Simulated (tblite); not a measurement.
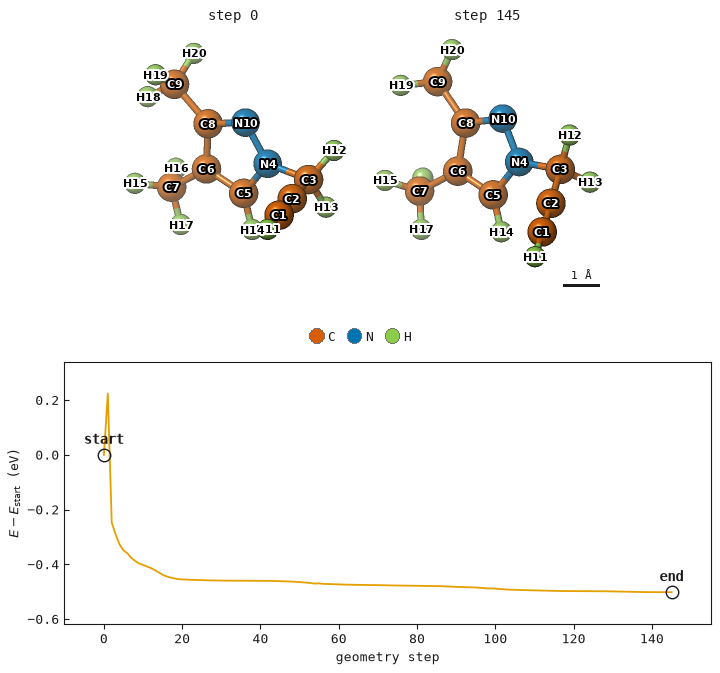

First and last geometry of a relaxation of C8H10N2, with the history of the run. Style: ball-and-stick. Shown from a free direction.

Computed with tblite 0.8.0, GFN2-xTB geometry optimisation, gas phase. 

### Read the history and describe the run.

It converged. The atom that moves furthest after the best rigid fit is H18 (1.30 Å). Largest moves by element: H 1.30 Å, C 0.62 Å, N 0.22 Å. Some distances before and after: C1–C2 1.234 → 1.196 Å, C7–H15 1.118 → 1.090 Å, C8–N10 1.347 → 1.322 Å, N4–C5 1.372 → 1.350 Å. Bond angles that change, for instance: C3–N4–N10 130.8° → 120.4°, C6–C5–H14 124.5° → 131.3°, C3–N4–C5 121.7° → 127.9°. Among other motions, torsion angles change about C8–C9 by about 60°, C3–N4 by about 35°. After 145 geometry steps the energy has fallen by 0.502 eV. Cost: 1.2 s on 1 thread of Arm Neoverse V1, on a shared host.
